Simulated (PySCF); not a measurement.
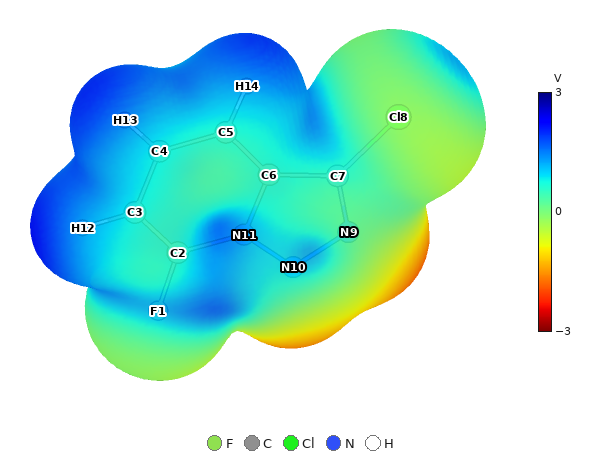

The picture shows: C6H3ClFN3 (SMILES Fc1cccc2c(Cl)nnn12). The electrostatic potential painted on the density surface at 0.004 e/bohr³, seen at a tilt; the colour scale runs from red (negative) to blue (positive).

Geometry: GFN2-xTB.

Method: PBE0/pcSseg-1, SCF density, gas phase, non-relativistic (PySCF).

```yaml
atoms:
  - { symbol: F, position_ang: [-1.7304, -2.2880, -0.0651] }
  - { symbol: C, position_ang: [-1.1748, -1.0821, -0.0132] }
  - { symbol: C, position_ang: [-1.8997, 0.0603, 0.1002] }
  - { symbol: C, position_ang: [-1.2384, 1.3098, 0.1483] }
  - { symbol: C, position_ang: [0.1228, 1.3742, 0.0819] }
  - { symbol: C, position_ang: [0.8461, 0.1794, -0.0337] }
  - { symbol: C, position_ang: [2.1875, -0.2197, -0.1278] }
  - { symbol: Cl, position_ang: [3.5596, 0.7769, -0.1319] }
  - { symbol: N, position_ang: [2.2357, -1.5482, -0.2173] }
  - { symbol: N, position_ang: [1.0494, -2.0384, -0.1893] }
  - { symbol: N, position_ang: [0.1803, -1.0371, -0.0795] }
  - { symbol: H, position_ang: [-2.9736, 0.0005, 0.1518] }
  - { symbol: H, position_ang: [-1.8286, 2.2067, 0.2386] }
  - { symbol: H, position_ang: [0.6635, 2.3052, 0.1148] }
```

**Which sites attract a positive test charge, and which a negative one?**

A positive charge is drawn to the negative regions and a negative charge to the positive ones. The most negative region (about −2.0 V, or −46 kcal/mol for a unit charge) lies over N9, the most positive (about +2.1 V, or +48 kcal/mol for a unit charge) over H12. Cl8 shows a σ-hole: about +1.2 V, or +28 kcal/mol for a unit charge at the tip opposite its bond, against about −0.2 V on its flanks. N9 is a likely acceptor of a hydrogen bond.

**What dipole moment does the calculation give?**

Its dipole moment is 5.48 D.

Timing: the PBE0/pcSseg-1 NMR shielding run behind this (14 atoms in its input) needed 31 s of wall time on one thread of AMD EPYC 9R14, with a peak memory of 0.92 GiB. The host was shared, so the time is rough.
